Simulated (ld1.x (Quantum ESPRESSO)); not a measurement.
# Nb: generating and testing a TM semilocal potential

Task: generate the file, and judge it by its errors in other configurations, its logarithmic derivatives, its ghosts and its cutoff.

Method: ld1.x (Quantum ESPRESSO) 7.5, Wu–Cohen, scalar-relativistic.

## Step 1: Settings

Typed settings, in words:

```json
{
 "element": "niobium (Nb, Z = 41)",
 "type": "norm-conserving Troullier–Martins (semilocal form)",
 "frozen core": "[Ar] 3d10",
 "valence charge": "13",
 "reference configuration": "4s2 4p6 4d3 5s2 5p0",
 "partial waves": "4s (bound): rc 1.95 bohr; 4d (bound): rc 2.70 bohr; 4f channel at 0.35 Ry: rc 2.05 bohr; 4p (bound): rc 1.85 bohr",
 "occupied shells without a wave": "5s",
 "local potential": "the p channel",
 "core correction": "a·sin(br)/r model core inside 1.30 bohr"
}
```

The nodes and maxima of the atom's own shells, from an earlier all-electron run, set the scale for the radii.

All-electron outer shells of the reference configuration (Wu–Cohen, scalar-relativistic, ld1.x):

| shell | level (eV) | outermost node (bohr) | outermost maximum (bohr) |
| --- | --- | --- | --- |
| 3p | -349.36 | 0.17 | 0.39 |
| 3d | -198.96 | – | 0.33 |
| 4s | -60.80 | 0.53 | 1.02 |
| 4p | -36.79 | 0.54 | 1.12 |
| 5s | -4.73 | 1.40 | 2.96 |
| 4d | -4.64 | 0.55 | 1.47 |
| 5p | -1.43 | 1.60 | 3.90 |

## Step 2: The generation run

Contents of Nb.in:

```
 &input
   title='Nb', zed=41., rel=1, dft='WC', iswitch=3,
   config='[Kr] 4d3 4f-2 5s2 5p0',
   nld=4, rlderiv=2.95, eminld=-6.0, emaxld=5.0, deld=0.02
 /
 &inputp
   pseudotype=1, tm=.true., lloc=1,
   nlcc=.true., rcore=1.30,
   file_pseudopw='Nb.pp', file_wfcaegen='ae.wfc', file_wfcncgen='nc.wfc'
 /
4
4S  1  0   2.00   0.00  1.95  1.95  0.0
4D  3  2   3.00   0.00  2.70  2.70  0.0
4F  4  3  -2.00   0.35  2.05  2.05  0.0
4P  2  1   6.00   0.00  1.85  1.85  0.0
 &test
   configts(1)='4s2 4p6 4d3 5s2 5p0'
 /
```

Run with:

```sh
ld1.x < Nb.in > Nb.out
```

What the program wrote to Nb.out (without the banner and most projector matrices):

```text
     Program LD1 v.7.5
     --------------------------- All-electron run ----------------------------

     Nb
     scalar relativistic calculation

     atomic number is 41.00
     dft =WC   lsd =0 sic =0 latt =0  beta=0.20 tr2=1.0E-14
     Exchange-correlation= WC
                           (   1   4  11   4   0   0   0)
     mesh =1227 r(mesh) = 100.62774 a.u. xmin = -7.00 dx = 0.01250
     1 Ry =  13.60569312 eV, c = 137.03599908

     n l     nl                  e(Ry)          e(Ha)          e(eV)
     1 0     1S 1( 2.00)     -1382.3504      -691.1752    -18807.8355
     2 0     2S 1( 2.00)      -193.5215       -96.7608     -2632.9943
     2 1     2P 1( 6.00)      -172.8638       -86.4319     -2351.9324
     3 0     3S 1( 2.00)       -32.4307       -16.2154      -441.2426
     3 1     3P 1( 6.00)       -25.6773       -12.8386      -349.3568
     4 0     4S 1( 2.00)        -4.4688        -2.2344       -60.8011
     4 1     4P 1( 6.00)        -2.7037        -1.3518       -36.7851
     3 2     3D 1(10.00)       -14.6231        -7.3116      -198.9580
     4 2     4D 1( 3.00)        -0.3411        -0.1705        -4.6403
     5 0     5S 1( 2.00)        -0.3475        -0.1737        -4.7276
     5 1     5P 1( 0.00)        -0.1051        -0.0525        -1.4293

     final scf error:  9.4E-15 reached in  27 iterations

     Etot =   -7638.044066 Ry,   -3819.022033 Ha, -103920.883627 eV

     Ekin =    7864.329244 Ry,    3932.164622 Ha,  106999.650314 eV
     Encl =  -18396.327850 Ry,   -9198.163925 Ha, -250294.791320 eV
     Eh   =    3129.825410 Ry,    1564.912705 Ha,   42583.444054 eV
     Exc  =    -235.870870 Ry,    -117.935435 Ha,   -3209.186675 eV

     normalization and overlap integrals

     s(1S/1S) =  1.000000  <r> =   0.0361  <r2> =    0.0018  r(max) =   0.0235
     s(2S/2S) =  1.000000  <r> =   0.1581  <r2> =    0.0295  r(max) =   0.1335
     s(2P/2P) =  1.000000  <r> =   0.1377  <r2> =    0.0232  r(max) =   0.1066
     s(3S/3S) =  1.000000  <r> =   0.4435  <r2> =    0.2254  r(max) =   0.3961
     s(3P/3P) =  1.000000  <r> =   0.4460  <r2> =    0.2317  r(max) =   0.3912
     s(4S/4S) =  1.000000  <r> =   1.1544  <r2> =    1.5114  r(max) =   1.0242
     s(4P/4P) =  1.000000  <r> =   1.2939  <r2> =    1.9220  r(max) =   1.1179
     s(3D/3D) =  1.000000  <r> =   0.4331  <r2> =    0.2263  r(max) =   0.3325
     s(4D/4D) =  1.000000  <r> =   2.0501  <r2> =    5.2249  r(max) =   1.4717
     s(5S/5S) =  1.000000  <r> =   3.5219  <r2> =   14.1806  r(max) =   2.9637
     s(5P/5P) =  1.000000  <r> =   4.9251  <r2> =   28.4684  r(max) =   3.9018

     ------------------------ End of All-electron run ------------------------

     --------------------- Generating NC pseudopotential ---------------------

      Generating local pot.: lloc=1, matching radius rcloc =   1.8500

      Computing core charge for nlcc:

       r > 1.32 : true rho core
       r < 1.32 : rho core = a sin(br)/r    a=   0.41  b=   2.20

      Integrated core pseudo-charge :   2.19

      Wfc   4S  rcut= 1.938  Using Troullier-Martins method

      Wfc   4D  rcut= 2.682  Using Troullier-Martins method

      Wfc   4F  rcut= 2.037  Using Troullier-Martins method

     ------------------- End of pseudopotential generation -------------------

     [... the all-electron block is printed once more ...]


     Computing logarithmic derivative in   2.94526
     Computing logarithmic derivative in   2.94526
     Computing the partial wave expansion
     R is outside the sphere for l=    0 j= 0.00
       no projector for channel:   1
     R is outside the sphere for l=    2 j= 0.00
     R is outside the sphere for l=    3 j= 0.00

     ---------------------- Testing the pseudopotential ----------------------

     Nb
     scalar relativistic calculation

     atomic number is 41.00   valence charge is 13.00
     dft =WC   lsd =0 sic =0 latt =0  beta=0.20 tr2=1.0E-14
     mesh =1227 r(mesh) = 100.62774 xmin = -7.00 dx = 0.01250

     n l     nl             e AE (Ry)        e PS (Ry)    De AE-PS (Ry)
     1 0     4S   1( 2.00)       -4.46879       -4.47050        0.00170
     2 1     4P   1( 6.00)       -2.70365       -2.70523        0.00158
     3 2     4D   1( 3.00)       -0.34105       -0.34218        0.00113
     2 0     5S   1( 2.00)       -0.34747       -0.45551        0.10804  !
     3 1     5P   1( 0.00)       -0.10505       -0.10982        0.00477

     eps = 4.7E-15  iter = 31

     Etot =   -7638.044066 Ry,   -3819.022033 Ha, -103920.883627 eV
     Etotps =  -117.723786 Ry,     -58.861893 Ha,   -1601.713709 eV

     Ekin =      35.446150 Ry,      17.723075 Ha,     482.269437 eV
     Encl =    -233.471480 Ry,    -116.735740 Ha,   -3176.541315 eV
     Ehrt =      93.581411 Ry,      46.790706 Ha,    1273.239961 eV
     Ecxc =     -14.643243 Ry,      -7.321621 Ha,    -199.231469 eV
     (Ecc =      -0.714970 Ry,      -0.357485 Ha,      -9.727664 eV)
     Epseu=       1.363376 Ry,       0.681688 Ha,      18.549678 eV

     ---------------------- End of pseudopotential test ----------------------
```

It took 1.7 s on 1 thread, shared host. This counts the later configuration tests of the new file too.

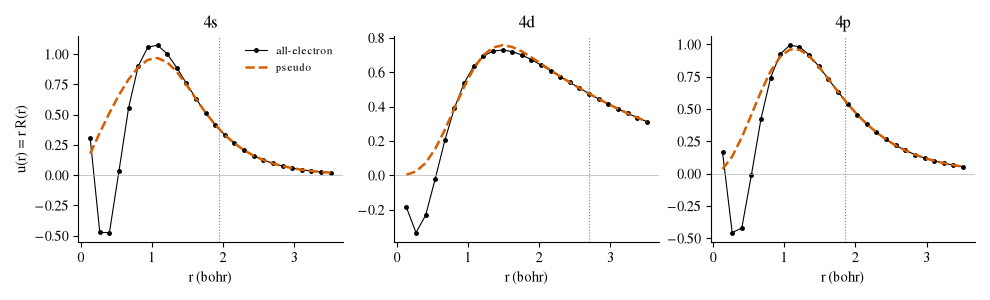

Bound waves of the atom and their pseudo partners (4s, 4d, 4p), with the matching radii dotted. The curves join 26 sampled radii, too few to resolve the innermost nodes.

## Step 3: Testing the new file in other configurations

Contents of Nb.test.in:

```
 &input
   title='Nb', zed=41., rel=1, dft='WC', iswitch=2,
   config='[Kr] 4d3 4f-2 5s2 5p0'
 /
 &test
   file_pseudo='Nb.pp', nconf=8,
   configts(1)='4s2 4p6 4d3 5s2 5p0',
   configts(2)='4s2 4p6 4d4 5s1 5p0',
   configts(3)='4s2 4p6 4d4 5s0 5p0',
   configts(4)='4s2 4p6 4d3 5s0 5p0',
   configts(5)='4s2 4p6 4d3 5s1 5p1',
   configts(6)='4s2 4p6 4d1 5s0 5p0',
   configts(7)='4s2 4p6 4d2 5s0 5p0',
   configts(8)='4s2 4p5 4d4 5s1 5p0'
 /
```

Run with:

```sh
ld1.x < Nb.test.in > Nb.test.out
```

Nb.test.out, the pseudopotential blocks, each with the warnings that came before it:

```text
     ---------------------- Testing the pseudopotential ----------------------

     Nb
     scalar relativistic calculation

     atomic number is 41.00   valence charge is 13.00
     dft =WC   lsd =0 sic =0 latt =0  beta=0.20 tr2=1.0E-14
     mesh =1227 r(mesh) = 100.62774 xmin = -7.00 dx = 0.01250

     n l     nl             e AE (Ry)        e PS (Ry)    De AE-PS (Ry)
     1 0     4S   1( 2.00)       -4.46879       -4.47050        0.00170
     2 1     4P   1( 6.00)       -2.70365       -2.70523        0.00158
     3 2     4D   1( 3.00)       -0.34105       -0.34218        0.00113
     2 0     5S   1( 2.00)       -0.34747       -0.45551        0.10804  !
     3 1     5P   1( 0.00)       -0.10505       -0.10982        0.00477

     eps = 1.0E-15  iter = 26

     Etot =   -7638.044066 Ry,   -3819.022033 Ha, -103920.883627 eV
     Etotps =  -117.723785 Ry,     -58.861893 Ha,   -1601.713696 eV

     Ekin =      34.991874 Ry,      17.495937 Ha,     476.088697 eV
     Encl =    -233.471481 Ry,    -116.735741 Ha,   -3176.541329 eV
     Ehrt =      93.581412 Ry,      46.790706 Ha,    1273.239970 eV
     Ecxc =     -14.643243 Ry,      -7.321621 Ha,    -199.231470 eV
     (Ecc =      -0.714970 Ry,      -0.357485 Ha,      -9.727664 eV)
     Epseu=       1.817654 Ry,       0.908827 Ha,      24.730437 eV

     ---------------------- End of pseudopotential test ----------------------

     ---------------------- Testing the pseudopotential ----------------------

     Nb
     [...]
     n l     nl             e AE (Ry)        e PS (Ry)    De AE-PS (Ry)
     1 0     4S   1( 2.00)       -4.29040       -4.35889        0.06850  !
     2 1     4P   1( 6.00)       -2.53532       -2.59403        0.05871  !
     3 2     4D   1( 4.00)       -0.22396       -0.26257        0.03861  !
     2 0     5S   1( 1.00)       -0.29505       -0.41538        0.12033  !
     3 1     5P   1( 0.00)       -0.07791       -0.09616        0.01824  !

     eps = 6.3E-15  iter = 25

     Etot =   -7638.003696 Ry,   -3819.001848 Ha, -103920.334362 eV
     Etotps =  -117.590032 Ry,     -58.795016 Ha,   -1599.893886 eV
     dEtot_ae =       0.040370 Ry
     dEtot_ps =       0.133754 Ry,   Delta E=      -0.093383 Ry

     [...]
     ---------------------- End of pseudopotential test ----------------------

     ---------------------- Testing the pseudopotential ----------------------

     Nb
     [...]
     n l     nl             e AE (Ry)        e PS (Ry)    De AE-PS (Ry)
     1 0     4S   1( 2.00)       -4.76050       -4.94033        0.17983  !
     2 1     4P   1( 6.00)       -3.00847       -3.16971        0.16124  !
     3 2     4D   1( 4.00)       -0.68268       -0.80647        0.12379  !
     2 0     5S   1( 0.00)       -0.68714       -0.89328        0.20614  !
     3 1     5P   1( 0.00)       -0.41300       -0.50484        0.09184  !

     eps = 5.5E-15  iter = 17

     Etot =   -7637.516027 Ry,   -3818.758014 Ha, -103913.699292 eV
     Etotps =  -116.932427 Ry,     -58.466213 Ha,   -1590.946716 eV
     dEtot_ae =       0.528039 Ry
     dEtot_ps =       0.791358 Ry,   Delta E=      -0.263319 Ry

     [...]
     ---------------------- End of pseudopotential test ----------------------

     ---------------------- Testing the pseudopotential ----------------------

     Nb
     [...]
     n l     nl             e AE (Ry)        e PS (Ry)    De AE-PS (Ry)
     1 0     4S   1( 2.00)       -5.57603       -5.78882        0.21279  !
     2 1     4P   1( 6.00)       -3.81081       -4.00517        0.19437  !
     3 2     4D   1( 3.00)       -1.40174       -1.56099        0.15925  !
     2 0     5S   1( 0.00)       -1.23343       -1.55105        0.31762  !
     3 1     5P   1( 0.00)       -0.88525       -1.02831        0.14306  !

     eps = 5.4E-15  iter = 15

     Etot =   -7636.485860 Ry,   -3818.242930 Ha, -103899.683152 eV
     Etotps =  -115.758950 Ry,     -57.879475 Ha,   -1574.980747 eV
     dEtot_ae =       1.558206 Ry
     dEtot_ps =       1.964835 Ry,   Delta E=      -0.406629 Ry

     [...]
     ---------------------- End of pseudopotential test ----------------------

     ---------------------- Testing the pseudopotential ----------------------

     Nb
     [...]
     n l     nl             e AE (Ry)        e PS (Ry)    De AE-PS (Ry)
     1 0     4S   1( 2.00)       -4.56426       -4.62210        0.05784  !
     2 1     4P   1( 6.00)       -2.79896       -2.85029        0.05133  !
     3 2     4D   1( 3.00)       -0.42549       -0.46172        0.03623  !
     2 0     5S   1( 1.00)       -0.40511       -0.54567        0.14056  !
     3 1     5P   1( 1.00)       -0.15185       -0.16647        0.01462  !

     eps = 6.1E-16  iter = 22

     Etot =   -7637.795955 Ry,   -3818.897978 Ha, -103917.507903 eV
     Etotps =  -117.361123 Ry,     -58.680561 Ha,   -1596.779423 eV
     dEtot_ae =       0.248111 Ry
     dEtot_ps =       0.362662 Ry,   Delta E=      -0.114551 Ry

     [...]
     ---------------------- End of pseudopotential test ----------------------

     Warning: n=2, l=0 expected 1 nodes, found 2
     ---------------------- Testing the pseudopotential ----------------------

     Nb
     [...]
     n l     nl             e AE (Ry)        e PS (Ry)    De AE-PS (Ry)
     1 0     4S   1( 2.00)       -7.60354       -7.82404        0.22050  !
     2 1     4P   1( 6.00)       -5.78936       -5.99605        0.20669  !
     3 2     4D   1( 1.00)       -3.18902       -3.36302        0.17400  !
     2 0     5S   1( 0.00)       -2.56535       -3.07363        0.50828  !
     3 1     5P   1( 0.00)       -2.08052       -2.29708        0.21656  !

     eps = 2.6E-15  iter = 12

     Etot =   -7631.960550 Ry,   -3815.980275 Ha, -103838.113169 eV
     Etotps =  -110.888692 Ry,     -55.444346 Ha,   -1508.717515 eV
     dEtot_ae =       6.083516 Ry
     dEtot_ps =       6.835093 Ry,   Delta E=      -0.751577 Ry

     [...]
     ---------------------- End of pseudopotential test ----------------------

     ---------------------- Testing the pseudopotential ----------------------

     Nb
     [...]
     n l     nl             e AE (Ry)        e PS (Ry)    De AE-PS (Ry)
     1 0     4S   1( 2.00)       -6.53601       -6.76051        0.22450  !
     2 1     4P   1( 6.00)       -4.74946       -4.95743        0.20796  !
     3 2     4D   1( 2.00)       -2.24646       -2.42175        0.17529  !
     2 0     5S   1( 0.00)       -1.86529       -2.27623        0.41094  !
     3 1     5P   1( 0.00)       -1.44716       -1.63041        0.18325  !

     eps = 7.1E-15  iter = 23

     Etot =   -7634.670853 Ry,   -3817.335427 Ha, -103874.988728 eV
     Etotps =  -113.775192 Ry,     -56.887596 Ha,   -1547.990343 eV
     dEtot_ae =       3.373213 Ry
     dEtot_ps =       3.948594 Ry,   Delta E=      -0.575381 Ry

     [...]
     ---------------------- End of pseudopotential test ----------------------

     ---------------------- Testing the pseudopotential ----------------------

     Nb
     [...]
     n l     nl             e AE (Ry)        e PS (Ry)    De AE-PS (Ry)
     1 0     4S   1( 2.00)       -5.12618       -5.23622        0.11004  !
     2 1     4P   1( 5.00)       -3.34516       -3.43875        0.09359  !
     3 2     4D   1( 4.00)       -0.91547       -0.98264        0.06718  !
     2 0     5S   1( 1.00)       -0.79510       -1.01140        0.21630  !
     3 1     5P   1( 0.00)       -0.48519       -0.54710        0.06191  !

     eps = 8.8E-15  iter = 21

     Etot =   -7635.082796 Ry,   -3817.541398 Ha, -103880.593487 eV
     Etotps =  -114.589320 Ry,     -57.294660 Ha,   -1559.067117 eV
     dEtot_ae =       2.961271 Ry
     dEtot_ps =       3.134466 Ry,   Delta E=      -0.173195 Ry

     [...]
     ---------------------- End of pseudopotential test ----------------------
```

Excitation and ionisation energies from 4s2 4p6 4d3 5s2 5p0, with the error of the potential. A star marks tests that logged a warning.

```tsv
valence configuration	charge	ΔE all-electron (eV)	error AE − PS (meV)
4s2 4p6 4d4 5s1 5p0	0	0.549	-1271
4s2 4p6 4d4 5s0 5p0	+1	7.184	-3583
4s2 4p6 4d3 5s0 5p0	+2	21.200	-5532
4s2 4p6 4d3 5s1 5p1	0	3.376	-1559
4s2 4p6 4d1 5s0 5p0 *	+4	82.770	-10226
4s2 4p6 4d2 5s0 5p0	+3	45.895	-7828
4s2 4p5 4d4 5s1 5p0	+1	40.290	-2356
```

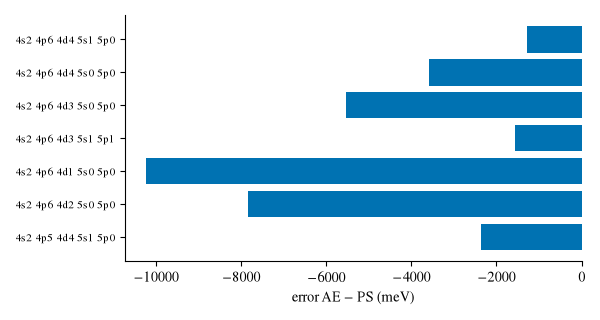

Error of the potential in each test configuration.

## Step 4: Logarithmic derivatives

Taken from the files of the generation run. The phase is arctan(r·u′/u) with u = r·R, unwrapped, with energies in Ry. A pole is an energy at which the radial function vanishes at the test radius. The pseudo phase is shifted by a multiple of π to meet the all-electron one at the reference energy. Levels narrower than the energy grid can be missing from the poles. The last column is the largest difference on the grid between −1 and +1 Ry.

| channel | radius (bohr) | reference (Ry) | poles AE | poles PS | window around the reference with phases within 0.05 rad (Ry) | largest difference near zero (rad) |
| --- | --- | --- | --- | --- | --- | --- |
| s | 2.94 | -4.47 | -4.45, 1.67 | -4.45, 0.80 | -4.5 to -1.3 | 0.760 |
| p | 2.94 | -2.70 | -2.65, 2.71 | -2.65, 2.47 | -2.7 to 0.0 | 0.135 |
| d | 2.94 | -0.34 | 0.02, 4.66 | 0.02 | below 1.3 | 0.017 |
| f | 2.94 | 0.35 | 2.58 | 2.62 | below 3.7 | 0.001 |

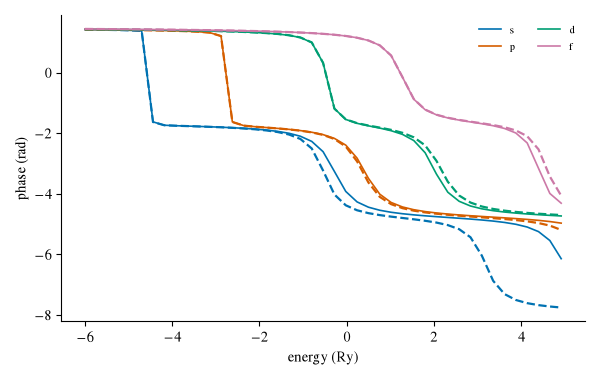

Phases by channel: all-electron solid, pseudo dashed.

## Step 5: Plane-wave convergence, by spherical Bessel functions

This step uses the generator's waves and projectors in a separate script. Basis: spherical Bessel functions vanishing at 20 bohr, q² up to the cutoff; potential fixed at the reference.

All-electron valence levels (Ry): 4s -4.4688, 5s -0.3475, 4d -0.3411, 4p -2.7037, 5p -0.1051. The lowest levels of each channel (Ry) by cutoff; the last column sums, over occupied levels, occupation times the distance from the level at 400 Ry. A positive value at high cutoff is not a bound level.

```
cutoff (Ry)     s #1     s #2     d #1    f #1     p #1     p #2  Σ f·Δε (mRy)
          8  -4.4276  -0.4130  -0.0797  0.1053  -2.2499  -0.0711        3690.2
         12  -4.4329  -0.4479  -0.2160  0.1053  -2.5867  -0.0954        1180.2
         18  -4.4559  -0.4523  -0.3199  0.1053  -2.6964  -0.1077         155.3
         25  -4.4676  -0.4532  -0.3399  0.1053  -2.7034  -0.1097          28.6
         30  -4.4690  -0.4544  -0.3420  0.1053  -2.7037  -0.1097          15.2
         35  -4.4691  -0.4551  -0.3421  0.1053  -2.7045  -0.1097           8.4
         40  -4.4695  -0.4553  -0.3421  0.1053  -2.7049  -0.1098           4.6
         50  -4.4703  -0.4554  -0.3422  0.1053  -2.7052  -0.1098           0.8
         60  -4.4705  -0.4555  -0.3422  0.1053  -2.7052  -0.1098           0.3
        400  -4.4705  -0.4555  -0.3422  0.1053  -2.7052  -0.1098           0.0
```

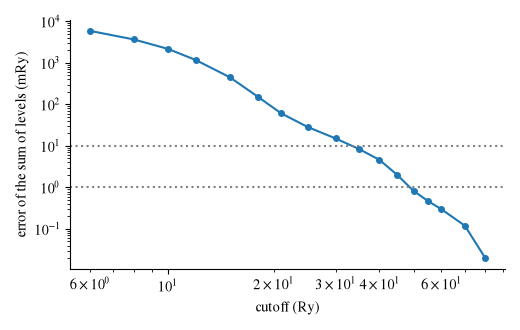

Occupation-weighted error of the valence levels against the cutoff; the dotted lines mark 10 and 1 mRy.

The sum stays within 10 mRy from 35 Ry and within 1 mRy from 50 Ry. The sum leaves out empty levels, which can need more. Ghost test: no level below the all-electron spectrum of its channel (s, d, f, p tested).

## Step 6: What came out

| quantity | value |
| --- | --- |
| cutoffs for 10 and 1 mRy, occupied levels | 35 Ry and 50 Ry |
| bound ghosts | none found |
| largest miss of a reference level | 1470 meV (5s) |
| largest test error (AE − PS) | -10226 meV, for 4s2 4p6 4d1 5s0 5p0 (this test logged a warning) |
| largest phase difference near zero energy, channels read | 0.760 rad |

**Reading.** Already in the reference configuration the 5s level is off by 1470 meV; it has no partial wave or projector of its own. The worst unpolarised test, 4s2 4p6 4d1 5s0 5p0, is off by 10226 meV on 82.8 eV; by total energies transferability rates as poor. That test lies far up in energy; among those under 40 eV, nearer to bonding, the largest error is 5532 meV. By its cutoff, 35 Ry for the looser tolerance, it is soft on the atom at that tolerance. The Bessel-basis test finds no level below the valence levels. Near zero energy the largest phase difference among the channels read is 0.76 rad, in the s channel. In the s channel the atom's pole at 1.67 Ry sits lower, at 0.80 Ry, in the pseudo curve. All of this concerns the isolated atom, not yet a solid.
